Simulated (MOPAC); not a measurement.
**GaHBrF (SMILES [F][GaH][Br]) at PM6-D3**

Wanted: a structure relaxation of GaHBrF. 

The calculation is run with MOPAC 23.2.5.

2 further runs of the same task are left out: 1 that didn't finish, 1 set aside as unsound or not needed.

**1. The molecule**

GaHBrF: 4 atoms, total charge 0, spin state singlet. As SMILES, `[F][GaH][Br]`. All atoms were displaced at random from a relaxed shape. The run starts from this shape.

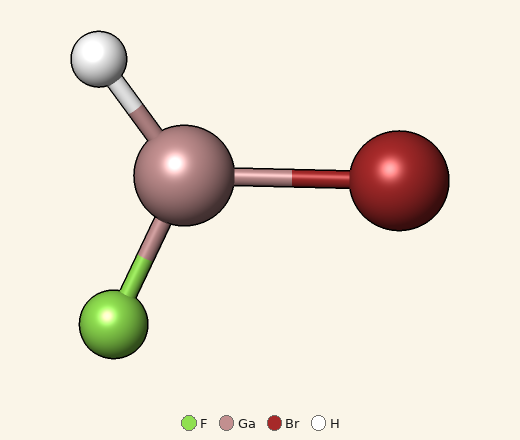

Viewed from a chosen angle; fluorine green, gallium pink, bromine red, hydrogen white.

**2. A structure relaxation at PM6-D3**

File brfgah.mop:

```
PM6-D3 CYCLES=300 MULLIK DISP GNORM=0.05 BONDS THREADS=1 AUX(PRECISION=6)
BrFGaH
[F][GaH][Br]
F -1.674403 1 -0.439748 1 0.081497 1
Ga -0.025093 1 0.146153 1 -0.088622 1
Br 1.533793 1 -1.288522 1 0.705265 1
H 0.221178 1 1.535205 1 -0.707594 1
```

Started as:

```bash
$ mopac brfgah.mop
```

brfgah.out:

```text
MOPAC v23.2.5
PM6-D3 CALCULATION RESULTS

 *  PM6-D3     - CORRECT DISPERSION USING D3 METHOD
 *  THREADS=1  - MULTI-THREADING NOT USED
 *  CYCLES=    - DO A MAXIMUM OF 300 STEPS
 *  GNORM      - EXIT WHEN GRADIENT NORM DROPS BELOW 0.050
 *  AUX        - OUTPUT AUXILIARY INFORMATION
 *  DISP       - PRINT DISPERSION AND HYDROGEN BOND ENERGIES
 *  BONDS      - FINAL BOND-ORDER MATRIX TO BE PRINTED
 *  MULLIK     - THE MULLIKEN ANALYSIS TO BE PERFORMED
PM6-D3 CYCLES=300 MULLIK DISP GNORM=0.05 BONDS THREADS=1 AUX(PRECISION=6)
 BrFGaH
 [F][GaH][Br]
   ATOM   CHEMICAL          X               Y               Z
  NUMBER   SYMBOL      (ANGSTROMS)     (ANGSTROMS)     (ANGSTROMS)

     1       F         -1.67440300  *  -0.43974800  *   0.08149700  *
     2      Ga         -0.02509300  *   0.14615300  *  -0.08862200  *
     3      Br          1.53379300  *  -1.28852200  *   0.70526500  *
     4       H          0.22117800  *   1.53520500  *  -0.70759400  *

          CARTESIAN COORDINATES

    NO.       ATOM           X           Y           Z

     1         F         -1.6744     -0.4397      0.0815
     2        Ga         -0.0251      0.1462     -0.0886
     3        Br          1.5338     -1.2885      0.7053
     4         H          0.2212      1.5352     -0.7076

           Empirical Formula: H F Ga Br  =     4 atoms

      MOLECULAR POINT GROUP   :   Cs

      RHF CALCULATION, NO. OF DOUBLY OCCUPIED LEVELS = 9

          Geometry optimization using EF

          DIAGONAL MATRIX USED AS START HESSIAN

 CYCLE:     1 TIME:   0.008 TIME LEFT:  2.00D  GRAD.:    37.245 HEAT: -84.72325
 CYCLE:     2 TIME:   0.000 TIME LEFT:  2.00D  GRAD.:    42.332 HEAT: -84.89945
 CYCLE:     3 TIME:   0.008 TIME LEFT:  2.00D  GRAD.:     7.036 HEAT: -85.61279
 CYCLE:     4 TIME:   0.000 TIME LEFT:  2.00D  GRAD.:     4.625 HEAT: -85.65419
 CYCLE:     5 TIME:   0.000 TIME LEFT:  2.00D  GRAD.:     3.772 HEAT: -85.70637
 CYCLE:     6 TIME:   0.000 TIME LEFT:  2.00D  GRAD.:     3.983 HEAT: -85.74804
 CYCLE:     7 TIME:   0.000 TIME LEFT:  2.00D  GRAD.:     2.686 HEAT: -85.77250
 CYCLE:     8 TIME:   0.008 TIME LEFT:  2.00D  GRAD.:     2.054 HEAT: -85.78070
 CYCLE:     9 TIME:   0.000 TIME LEFT:  2.00D  GRAD.:     2.115 HEAT: -85.78978
 CYCLE:    10 TIME:   0.000 TIME LEFT:  2.00D  GRAD.:     2.036 HEAT: -85.79685
 CYCLE:    11 TIME:   0.000 TIME LEFT:  2.00D  GRAD.:     1.140 HEAT: -85.80182
 CYCLE:    12 TIME:   0.008 TIME LEFT:  2.00D  GRAD.:     0.803 HEAT: -85.80284
 CYCLE:    13 TIME:   0.000 TIME LEFT:  2.00D  GRAD.:     0.853 HEAT: -85.80424
 CYCLE:    14 TIME:   0.000 TIME LEFT:  2.00D  GRAD.:     0.772 HEAT: -85.80514
 CYCLE:    15 TIME:   0.000 TIME LEFT:  2.00D  GRAD.:     0.271 HEAT: -85.80628
 CYCLE:    16 TIME:   0.008 TIME LEFT:  2.00D  GRAD.:     0.049 HEAT: -85.80661

     GRADIENT =  0.04854 IS LESS THAN CUTOFF =  0.05000

 -------------------------------------------------------------------------------
 PM6-D3 CYCLES=300 MULLIK DISP GNORM=0.05 BONDS THREADS=1 AUX(PRECISION=6)
 BrFGaH
 [F][GaH][Br]

     GEOMETRY OPTIMISED USING EIGENVECTOR FOLLOWING (EF).
     SCF FIELD WAS ACHIEVED

                              PM6-D3 CALCULATION

          FINAL HEAT OF FORMATION =        -85.80661 KCAL/MOL =    -359.01487 KJ/MOL

          TOTAL ENERGY            =     -17856.44565 KCAL/MOL = ELECTRONIC ENERGY + CORE-CORE REPULSION
          ENERGY OF ATOMS         =      17771.06096 KCAL/MOL
                              SUM =        -85.38469 KCAL/MOL
          DISPERSION ENERGY       =         -0.42192 KCAL/MOL
                              SUM =        -85.80661 KCAL/MOL = FINAL HEAT OF FORMATION

          TOTAL ENERGY            =       -774.32877 EV
          ELECTRONIC ENERGY       =      -1312.79974 EV
          CORE-CORE REPULSION     =        538.47097 EV
          COSMO AREA              =        101.74 SQUARE ANGSTROMS
          COSMO VOLUME            =         86.33 CUBIC ANGSTROMS

          GRADIENT NORM           =          0.04854          =       0.02427 PER ATOM
          IONIZATION POTENTIAL    =         11.309351 EV
          HOMO LUMO ENERGIES (EV) =        -11.309 -1.154
          NO. OF FILLED LEVELS    =          9
          MOLECULAR WEIGHT        =        169.6453         POINT GROUP:  Cs

          MOLECULAR DIMENSIONS (Angstroms)

            Atom       Atom       Distance
            H     4   Br     3     3.41030
            F     1    H     4     2.49183
           Br     3   Ga     2     0.00040

          SCF CALCULATIONS        =         17

          WALL-CLOCK TIME         =      0.039 SECONDS
          COMPUTATION TIME        =      0.023 SECONDS

   ATOM   CHEMICAL          X               Y               Z
  NUMBER   SYMBOL      (ANGSTROMS)     (ANGSTROMS)     (ANGSTROMS)

     1       F         -1.62144104  *  -0.48402404  *   0.10343938  *
     2      Ga         -0.00846103  *   0.17737770  *  -0.09745790  *
     3      Br          1.49826220  *  -1.29306971  *   0.70380045  *
     4       H          0.16925364  *   1.50820004  *  -0.71632239  *

                             CARTESIAN COORDINATES

   1    F       -1.621441038    -0.484024037     0.103439385
   2   Ga       -0.008461032     0.177377696    -0.097457897
   3   Br        1.498262195    -1.293069708     0.703800451
   4    H        0.169253643     1.508200038    -0.716322385

           Empirical Formula: H F Ga Br  =     4 atoms

      MOLECULAR POINT GROUP   :   Cs

                  EIGENVALUES
 -39.72997 -27.18917 -19.48090 -15.72242 -15.21937 -14.20783 -12.96483 -11.69484
 -11.30935  -1.15449  -0.98454   1.14789   3.40996 112.84190 112.86594 112.91975
 113.15694 113.16363

              NET ATOMIC CHARGES AND DIPOLE CONTRIBUTIONS

  ATOM NO.   TYPE          CHARGE      No. of ELECS.   s-Pop       p-Pop       d-Pop
    1          F          -0.317292        7.3173     1.96588     5.35142
    2         Ga           0.253644        2.7464     1.26189     1.48446
    3         Br          -0.099500        7.0995     1.97727     5.11898     0.00325
    4          H           0.163147        0.8369     0.83685
 DIPOLE           X         Y         Z       TOTAL
 POINT-CHG.     1.877     2.754    -1.174     3.533
 HYBRID        -0.141    -0.850     0.393     0.947
 SUM            1.737     1.904    -0.781     2.693

          ATOMIC ORBITAL ELECTRON POPULATIONS

     Atom    s        px        py        pz      x^2-y^2     xz        z^2       yz        xy
    1  F   1.96588   1.50602   1.90340   1.94200
    2 Ga   1.26189   0.52759   0.67795   0.27891
    3 Br   1.97727   1.63351   1.66313   1.82234   0.00054   0.00048   0.00032   0.00055   0.00136
    4  H   0.83685

          BONDING CONTRIBUTION OF EACH M.O.

  0.1631  0.2246  1.4655  0.4310  0.2564  1.4831  1.5241  0.3531  0.1942 -0.6090
 -2.1378 -1.5527 -1.7850 -0.0005 -0.0064 -0.0033 -0.0000 -0.0002

            (VALENCIES)   BOND ORDERS

     1  F     (1.000)     2 Ga 0.911     3 Br 0.061     4  H 0.028

     2 Ga     (2.914)     3 Br 1.103     1  F 0.911     4  H 0.900

     3 Br     (1.208)     2 Ga 1.103     1  F 0.061     4  H 0.045

     4  H     (0.973)     2 Ga 0.900     3 Br 0.045     1  F 0.028

           MULLIKEN POPULATION ANALYSIS

        MULLIKEN POPULATIONS AND CHARGES

      NO.  ATOM   POPULATION      CHARGE
        1    F     7.326068     -0.326068
        2   Ga     2.796230      0.203770
        3   Br     7.076526     -0.076526
        4    H     0.801176      0.198824

 *                    *
 * JOB ENDED NORMALLY *
 *                    *

 TOTAL JOB TIME:             0.05 SECONDS

 == MOPAC DONE ==
```

Wall time 0.06 s (1 thread of Arm Neoverse V2, shared host).

The path in brief:

```csv
step,energy from the first frame kept (eV),largest force (eV/Å)
0,0.0000,1.1435
1,-0.0076,1.4000
2,-0.0386,0.2094
3,-0.0404,0.1243
4,-0.0426,0.0958
5,-0.0444,0.1029
6,-0.0455,0.0697
7,-0.0459,0.0626
8,-0.0462,0.0754
9,-0.0466,0.0694
10,-0.0468,0.0331
11,-0.0468,0.0215
12,-0.0469,0.0263
13,-0.0469,0.0236
14,-0.0470,0.0063
15,-0.0470,0.0014
```

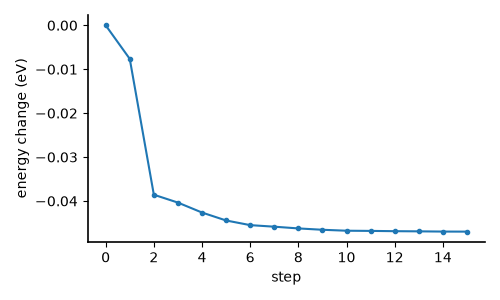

Energy along the run.

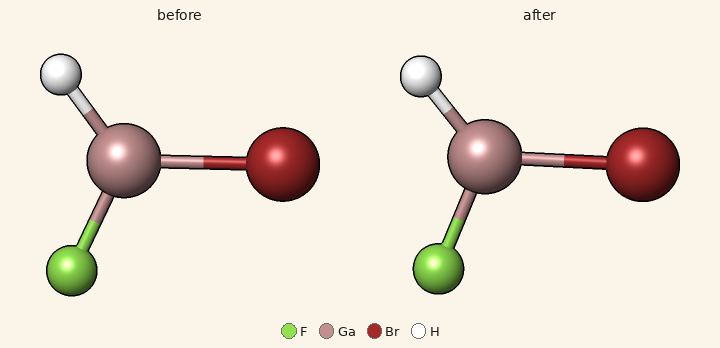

Before and after, at one scale.

After the run. Bond lengths: F1–Ga2 1.755 Å, Ga2–Br3 2.253 Å, Ga2–H4 1.478 Å. Angles: F1–Ga2–Br3 109.2°, F1–Ga2–H4 119.8°, Br3–Ga2–H4 131.0°.

**3. Summary of results**

Level: PM6-D3.

| quantity | value |
| --- | --- |
| total energy at the end | -28.45606 Eh |
| dipole moment | 2.69 D |
| HOMO energy | -11.31 eV |
| LUMO energy | -1.15 eV |
| HOMO–LUMO gap | 10.15 eV |
| dispersion energy | -1.77 kJ/mol |
| heat of formation | -85.8 kcal/mol |

What this shows: At the final geometry: Bond lengths: F1–Ga2 1.755 Å, Ga2–Br3 2.253 Å, Ga2–H4 1.478 Å. Angles: F1–Ga2–Br3 109.2°, F1–Ga2–H4 119.8°, Br3–Ga2–H4 131.0°. The optimisation took 15 steps and changed the energy by -0.047 eV.
